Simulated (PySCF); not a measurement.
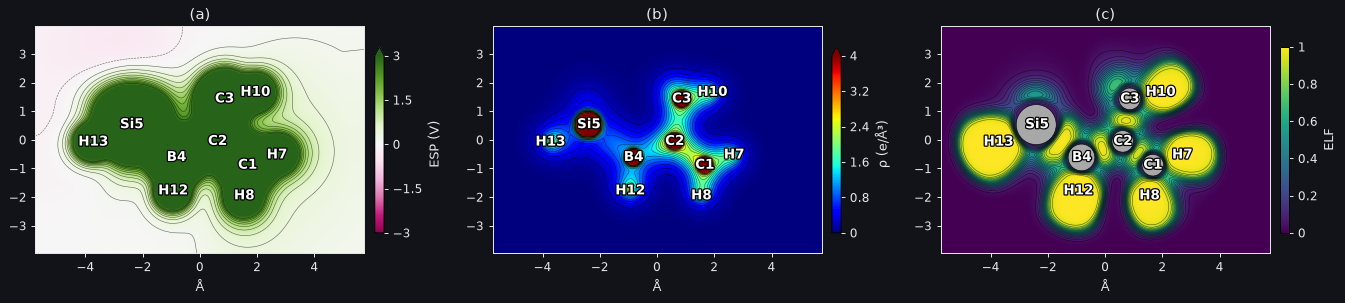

*C₃H₈BBrSi (SMILES C=C(C)B[SiH2]Br). (a) molecular electrostatic potential; (b) electron density; (c) electron localisation function on the plane of atoms Si5, B4 and H12. Grey discs cover the atomic cores in the ELF map.*

Geometry: GFN2-xTB.

The calculation used CAM-B3LYP/def2-SVPD, SCF density, gas phase in PySCF 2.14.0.

```xyz
14

C    -1.7297    0.2051    1.3950
C    -0.7674   -0.0011    0.4834
C    -1.1578   -0.2932   -0.9406
B     0.7238    0.0793    0.8898
Si    2.1818   -0.1083   -0.3966
Br    2.0659    1.5846   -1.8877
H    -2.7803    0.1690    1.1450
H    -1.4981    0.4252    2.4241
H    -0.8218    0.5117   -1.5939
H    -2.2359   -0.3926   -1.0474
H    -0.6885   -1.2147   -1.2842
H     0.9645    0.2714    2.0232
H     3.5681    0.0352    0.0596
H     2.1747   -1.2721   -1.2917
```

What do the fields say about this system?

- Atoms in the plane: C, B, Si and H.
- C–C (1.34 Å): ρ at the midpoint is about 2.3 e/Å³; the ELF peaks at about 0.95 between the atoms (a multiple bond).
- C–B (1.55 Å): the density is about 1.5 e/Å³ at the midpoint; the ELF peaks at about 1 between the atoms, as expected for a shared electron pair.
- Si–B (1.95 Å): ρ is about 0.89 e/Å³ halfway; the ELF peaks at about 1 between the atoms; a shared electron pair.
- C–H (1.08 Å): ρ at the midpoint is about 2 e/Å³; the ELF climbs to about 1 towards the hydrogen, as it does in any bond to H; a covalent bond by its length.
- C–C (1.51 Å): the density is about 1.7 e/Å³ at the midpoint; the ELF peaks at about 0.95 between the atoms, as expected for a covalent bond.
- Outside the dense part of the molecule the potential is most negative (−0.4 V) near H14, which lies off the plane.

Time and hardware: the TDDFT CAM-B3LYP/def2-SVPD run behind this (14 atoms in its input) took 83 s on one thread of Arm Neoverse N1, with a peak memory of 0.96 GiB. The host was shared, so the time is rough.
